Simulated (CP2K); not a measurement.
**CH7NSn (SMILES C[NH][SnH3]): GFN2-xTB**

Aim: the energy change on altering one bond length of CH7NSn at GFN2-xTB, from 2 runs. 

The calculation is run with CP2K 2026.2.

2 further runs of the same task are left out: 2 set aside as unsound or not needed.

## (1) The structure to begin with

CH7NSn has 10 atoms, charge 0, and is taken as a singlet. SMILES: `C[NH][SnH3]`. The coordinates come from a PBE0-D4/def2-TZVP relaxation.

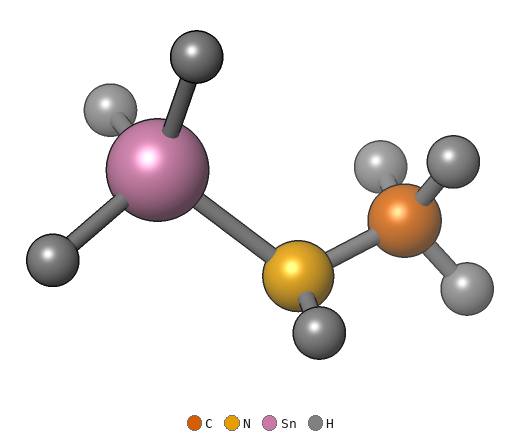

The structure, seen from a chosen angle (carbon orange, nitrogen amber, tin pink, hydrogen grey).

## (2) The energy at GFN2-xTB

The input, qs.inp:

```
&GLOBAL
  PROJECT_NAME qs
  RUN_TYPE ENERGY
  PRINT_LEVEL MEDIUM
&END GLOBAL

&FORCE_EVAL
  METHOD Quickstep
  &DFT
    CHARGE 0
    MULTIPLICITY 1
    &QS
      METHOD XTB
      EPS_DEFAULT 1.0E-10
      &XTB
        GFN_TYPE TBLITE
        &TBLITE
          METHOD GFN2
        &END TBLITE
        CHECK_ATOMIC_CHARGES F
      &END XTB
    &END QS
    &POISSON
      PERIODIC NONE
      POISSON_SOLVER ANALYTIC
    &END POISSON
    &SCF
      SCF_GUESS ATOMIC
      EPS_SCF 1.0E-07
      MAX_SCF 150
      ADDED_MOS 2
      &DIAGONALIZATION
        ALGORITHM STANDARD
      &END DIAGONALIZATION
      &MIXING
        METHOD DIRECT_P_MIXING
        ALPHA 0.4
      &END MIXING
      &SMEAR ON
        METHOD FERMI_DIRAC
        ELECTRONIC_TEMPERATURE [K] 300
      &END SMEAR
    &END SCF
    &PRINT
      &MOMENTS
        PERIODIC F
        REFERENCE COM
        MAX_MOMENT 1
      &END MOMENTS
      &MO ON
        ENERGIES T
        OCCUPATION_NUMBERS T
        NDIGITS 6
        &EACH
          QS_SCF 0
        &END EACH
        ADD_LAST NUMERIC
      &END MO
      &HIRSHFELD OFF
      &END HIRSHFELD
    &END PRINT
  &END DFT
  &SUBSYS
    &CELL
      ABC [angstrom] 11.9 11.7 12.1
      PERIODIC NONE
    &END CELL
    &COORD
      C     -0.898400     0.758000    -0.879200
      N     -0.343000    -0.532900    -0.516500
      Sn     0.897300    -0.629400     1.085100
      H     -1.664200     0.637600    -1.652700
      H     -1.396800     1.201100    -0.011700
      H     -0.168200     1.494600    -1.247500
      H      0.037300    -1.004000    -1.326200
      H      1.451700    -2.239000     1.169900
      H     -0.052600    -0.195500     2.433700
      H      2.220200     0.458400     0.948000
    &END COORD
    &TOPOLOGY
      &CENTER_COORDINATES
      &END CENTER_COORDINATES
    &END TOPOLOGY
  &END SUBSYS
&END FORCE_EVAL
```

Launch:

```sh
OMP_NUM_THREADS=1 cp2k.psmp -i qs.inp > qs.out 2>&1
```

Standard output:

```text
CP2K| version string:                                       CP2K version 2026.2
[...]
 GLOBAL| Method name                                                        CP2K
[...]
 GLOBAL| Run type                                                         ENERGY
[...]
                             - Atoms:                                         10
[...]
                             - Spherical basis functions:                     24
[...]
 Number of electrons:                                                         20
[...]
  *** SCF run converged in    21 steps ***
[...]
  Fermi energy:                                                -0.22556588516931
[...]
 TB_DIPOLE| Moment [Debye]          0.60172604      -0.03060591       0.38497555
 TB_DIPOLE| Derivative [a.u.]       0.00000000       0.00000000       0.00000000
[...]
 ENERGY| Total FORCE_EVAL ( QS ) energy [hartree]            -10.681998603933216
[...]
```

It took 1.2 s on 1 thread of Intel Xeon at 2.70GHz, shared host; peak memory 0.19 GiB.

## (3) The distorted shape, same level

The input, calc.inp:

```
&global
   project calc
   run_type ENERGY
   print_level MEDIUM
&end
&force_eval
   method QUICKSTEP
   &dft
      # Quickstep
      &qs
         method XTB
         eps_default 1.0E-10
         &xtb
            gfn_type TBLITE
            &tblite
               method GFN2
            &end
            check_atomic_charges F
         &end
      &end
      # cluster boundary conditions
      &poisson
         periodic NONE
         poisson_solver ANALYTIC
      &end
      # SCF settings
      &scf
         scf_guess ATOMIC
         eps_scf 1.0E-07
         max_scf 150
         added_mos 2
         &diagonalization
            algorithm STANDARD
         &end
         &mixing
            method DIRECT_P_MIXING
            alpha 0.4
         &end
         &smear ON
            method FERMI_DIRAC
            electronic_temperature [K] 300
         &end
      &end
      &print
         &moments
            periodic F
            reference COM
            max_moment 1
         &end
         &mo ON
            energies T
            occupation_numbers T
            ndigits 6
            &each
               qs_scf 0
            &end
            add_last NUMERIC
         &end
         &hirshfeld OFF
         &end
      &end
   &end
   # atoms, cell and kinds
   &subsys
      # vacuum box
      &cell
         abc 13.5 12 12.1
         periodic NONE
      &end
      &coord
         C     -2.485870    -0.547352    -0.714681
         N     -1.930470    -1.838252    -0.351981
         Sn    -0.690170    -1.934752     1.249619
         H     -3.251670    -0.667752    -1.488181
         H     -2.984270    -0.104252     0.152819
         H     -1.755670     0.189248    -1.082981
         H     -1.550170    -2.309352    -1.161681
         H     -0.135770    -3.544352     1.334419
         H     -1.640070    -1.500852     2.598219
         H      2.220200     0.458400     0.948000
      &end
      &topology
         &center_coordinates
         &end
      &end
   &end
&end
```

Launch:

```sh
OMP_NUM_THREADS=1 cp2k.psmp -i calc.inp -o calc.out
```

Standard output:

```text
CP2K| version string:                                       CP2K version 2026.2
[...]
 GLOBAL| Method name                                                        CP2K
[...]
 GLOBAL| Run type                                                         ENERGY
[...]
 GENERATE| WARNING:: No connections detected for Hydrogen - Atom Nr:        10 !
 GENERATE|  Preliminary Number of Bonds generated:                             0
 GENERATE|  Achieved consistency in connectivity generation.
[...]
                             - Atoms:                                         10
[...]
                             - Spherical basis functions:                     24
[...]
 Number of electrons:                                                         20
[...]
  *** SCF run converged in    42 steps ***
[...]
  Fermi energy:                                                -0.34887527755178
[...]
 TB_DIPOLE| Moment [Debye]         -2.09729580      -1.27891648      -0.30119899
 TB_DIPOLE| Derivative [a.u.]       0.00000000       0.00000000       0.00000000
[...]
 ENERGY| Total FORCE_EVAL ( QS ) energy [hartree]            -10.583654417462949
[...]
```

It took 1.4 s on 1 thread of Intel Xeon at 2.70GHz, shared host; peak memory 0.19 GiB.

## (4) Outcome

Level: GFN2-xTB.

| quantity | value |
| --- | --- |
| first shape: total energy | -10.68200 Eh |
| first shape: dipole moment (from atomic charges alone) | 0.71 D |
| first shape: HOMO energy | -9.98 eV |
| first shape: LUMO energy | -5.24 eV |
| first shape: HOMO–LUMO gap | 4.74 eV |
| first shape: dispersion energy | -12.36 kJ/mol |
| distorted shape: total energy | -10.58365 Eh |
| distorted shape: dipole moment (from atomic charges alone) | 2.47 D |
| distorted shape: HOMO energy | -9.74 eV |
| distorted shape: LUMO energy | -9.24 eV |
| distorted shape: HOMO–LUMO gap | 0.50 eV |
| distorted shape: dispersion energy | -12.83 kJ/mol |
| energy change with the Sn3–H10 bond stretched from 1.718 to 3.780 Å | 2.676 eV |

In words: One bond (distorted shape) is far stretched, which a spin-restricted single reference describes badly. With the Sn3–H10 bond stretched from 1.718 to 3.780 Å the energy rises by 2.68 eV (258 kJ/mol). The first shape isn't relaxed at this level, so the change isn't measured from a minimum. A restricted reference can't describe the breaking bond well at this length. The dipole (first shape) comes from point charges on the atoms alone, without atomic dipoles, so it is partial. The dipole (distorted shape) comes from point charges on the atoms alone, without atomic dipoles, so it is partial.
